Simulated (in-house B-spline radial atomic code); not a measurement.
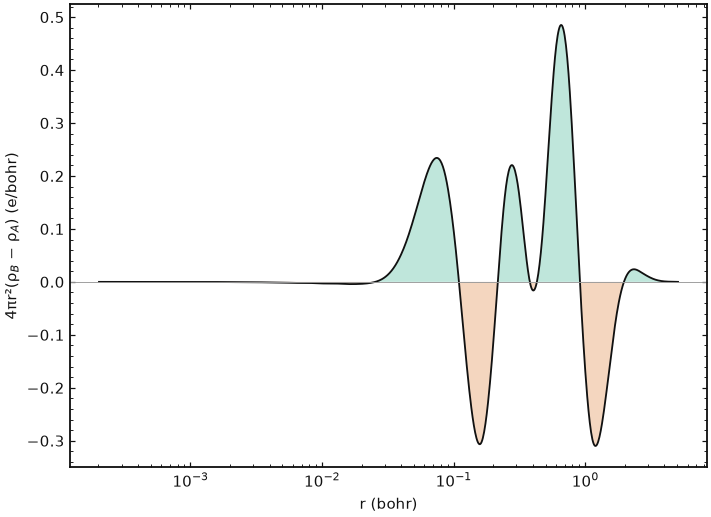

The einsteinium ion Es³⁺ was computed in two configurations: [Rn] 5f10 (high spin); [Xe] 4f14 5d9 5f11 6s2 6p6 (high spin). Computed with an in-house B-spline radial code: non-relativistic PBE, spin-polarised, spherical fractional occupations, point nucleus, hard spherical wall, basis-set limit. It sits in a hard spherical wall of radius 5.12 bohr.

The plot shows the radial density of run B less that of run A; on the logarithmic r axis, areas aren't charges.

Q: Which run is A and which is B? Where does the charge move?

Answer: A is [Xe] 4f14 5d9 5f11 6s2 6p6 (high spin); B is [Rn] 5f10 (high spin). B holds 0.19 electrons more than A where the difference is positive (most at r = 0.66 bohr) and 0.19 electrons fewer where it is negative (most at r = 1.2 bohr), with no net change. The energy of B less that of A is −123.9 eV.

Two timed runs behind this needed 0.12 s of wall time each, on one thread (processor not recorded).
